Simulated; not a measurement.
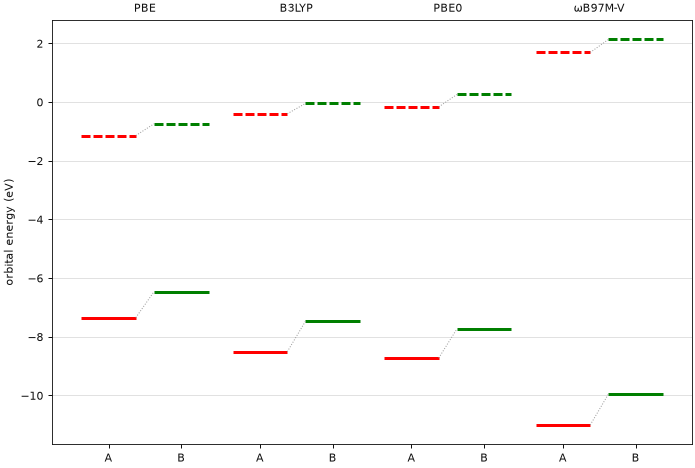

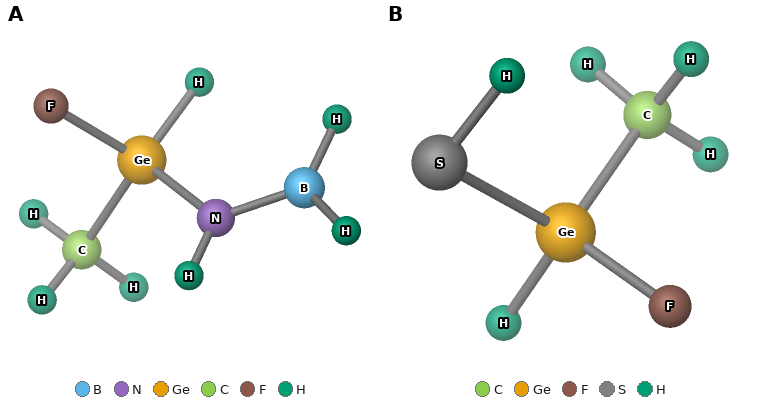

One change: A, CH₇BFGeN (SMILES B[NH][Ge@@H]([CH3])[F]), becomes B, CH₅FGeS (SMILES [CH3][Ge@@H]([F])[SH]). BNH₃ (bound through N) on Ge is replaced by SH. HOMO (solid) and LUMO (dashed) computed in def2-TZVPP at PBE0-D4/def2-TZVP geometries, both minima by their frequencies, gas phase. Empty levels above zero depend strongly on the basis.

Q: What does the change do to HOMO and LUMO?

A: PBE: the HOMO rises by 0.88 eV, the LUMO rises by 0.40 eV, and the separation goes from 6.20 to 5.72 eV. B3LYP: the HOMO rises by 1.04 eV, the LUMO rises by 0.35 eV, and the separation goes from 8.11 to 7.42 eV. PBE0: the HOMO rises by 0.99 eV, the LUMO rises by 0.42 eV, and the separation goes from 8.56 to 7.99 eV. ωB97M-V: the HOMO rises by 1.05 eV, the LUMO rises by 0.44 eV, and the separation goes from 12.70 to 12.09 eV.

Q: Do the functionals agree on the effect?

A: They agree on the direction for both levels; the HOMO shift lies between 0.88 and 1.05 eV and the LUMO shift between 0.35 and 0.44 eV, while the separations themselves differ by up to 6.5 eV between functionals.

Caveats: one conformer of each flexible molecule.
